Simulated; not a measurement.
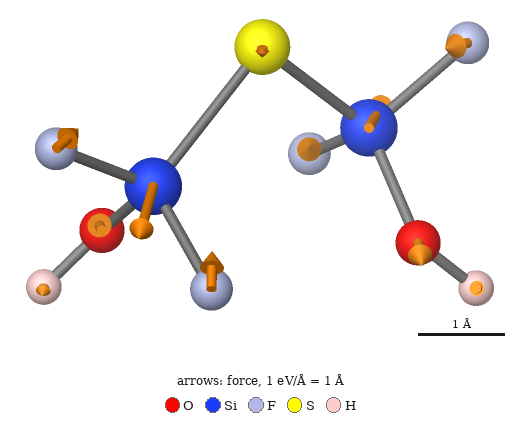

Starting geometry of Si₂H₂SO₂F₄ with the computed forces as orange arrows. Style: ball-and-stick. Shown at a tilt.

The start comes from GFN2-xTB.

The calculation used RKS PBE0-D4/def2-TZVP. Settings: force threshold 0.005 eV/Å; at most 150 steps.

Question: Is this structure relaxed? If not, where do the atoms go?

Answer: It isn't relaxed: the largest force vector, on Si atoms, is 1.25 eV/Å. The final displacements have little in common with the starting forces (cosine between the two patterns 0.08). The largest moves after the best rigid fit, 0.84 Å, are those of H atoms. By element the largest moves are H 0.84 Å, F 0.39 Å, O 0.30 Å, Si 0.07 Å, S 0.04 Å. Some distances before and after: O–Si 1.596 → 1.614 Å, F–Si 1.595 → 1.580 Å, S–Si 2.109 → 2.104 Å. Among the angles between lasting bonds that change: Si–O–H 124.2° → 118.9°, F–Si–F 101.8° → 105.5°, F–Si–S 109.3° → 105.5°. Among other motions, groups turn about O–Si by about 35°, O–Si by about 35°. The energy falls by 12.9 kJ/mol in 14 geometry steps. Largest force component: 1 eV/Å at the start, 0.002 eV/Å at the end.

Cost: the PBE0-D4/def2-TZVP relaxation behind this (11 atoms in its input) took 24 s of wall time on one NVIDIA H100 GPU, with 2 threads (processor not recorded). Command: `dft run in.yaml --threads 2 --pin off --events-out ev --progress --plain --max-ram 31744MiB --backend cuda --devices 0, --max-vram 18GiB`. The GPU was shared, so the time is rough. The program was a development build.
